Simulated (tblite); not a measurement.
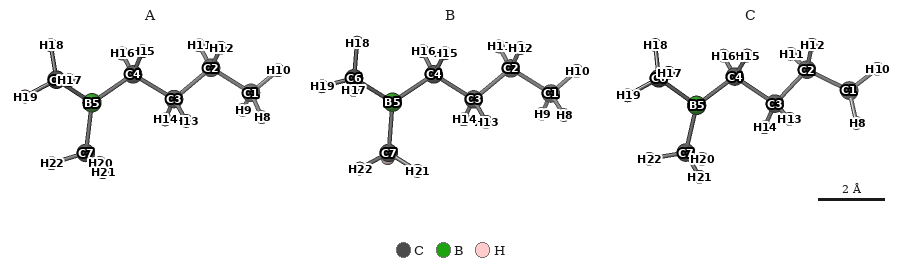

3 geometries from one relaxation of C₆H₁₅B, in shuffled order. A ball-and-stick model, seen at a tilt.

These are results of GFN2-xTB geometry optimisation, gas phase in tblite, not measurements. 

Question: Put them in the order of the run, from the start to the converged end.

Answer: C, A, B. They are steps 0, 39, 129, at +0.754 eV, +0.029 eV relative to the last. After 129 geometry steps the energy has fallen by 0.754 eV. H22 moves most after the best rigid fit: 0.71 Å. Largest moves by element: H 0.71 Å, B 0.21 Å, C 0.18 Å. Among the contacts that change: C4–H15 1.139 → 1.095 Å, C7–H21 1.131 → 1.089 Å, C1–H10 1.121 → 1.088 Å, C2–H12 1.114 → 1.093 Å. Among the angles between lasting bonds that change: H17–C6–H19 114.7° → 105.7°, C2–C3–C4 104.3° → 112.1°, H13–C3–H14 115.2° → 107.6°. Groups turn about C1–C2 by about 40°.

The GFN2-xTB geometry optimisation behind this (22 atoms in its input) took 0.83 s of wall time on one thread of Arm Neoverse V1, with a peak memory of 0.18 GiB. The host was shared, so the time is rough.
